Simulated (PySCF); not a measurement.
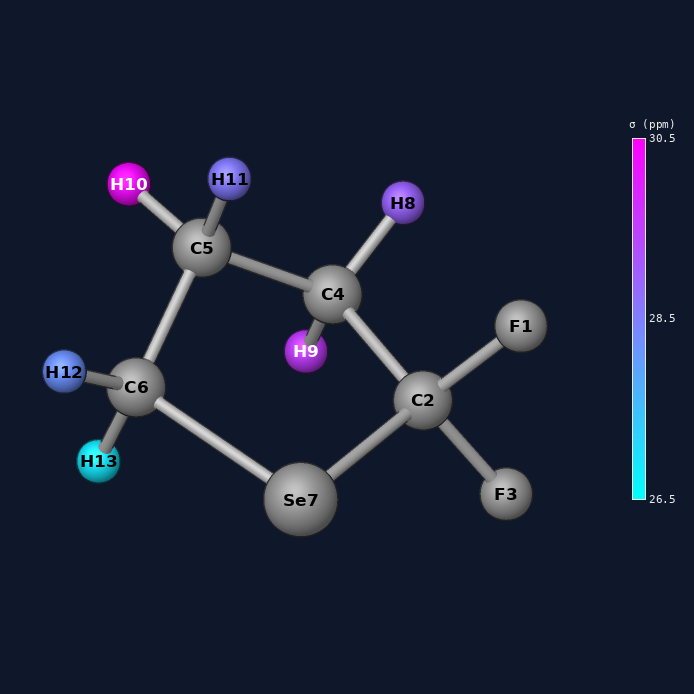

Atoms are coloured by their isotropic NMR shieldings (H only, the others grey). Geometry: a frame of a GFN2-xTB molecular-dynamics simulation, not a minimum. Level of theory: GIAO PBE0/pcSseg-1 NMR shielding, non-relativistic, gas phase (PySCF 2.14.0).

List the isotropic NMR shieldings of the H atoms.

```tsv
atom	σ (ppm)
H8	28.92
H9	29.56
H10	30.32
H11	28.57
H12	28.21
H13	26.86
```

Time and hardware: the PBE0/pcSseg-1 NMR shielding run behind this (13 atoms in its input) needed 60 s of wall time on one thread (processor not recorded).
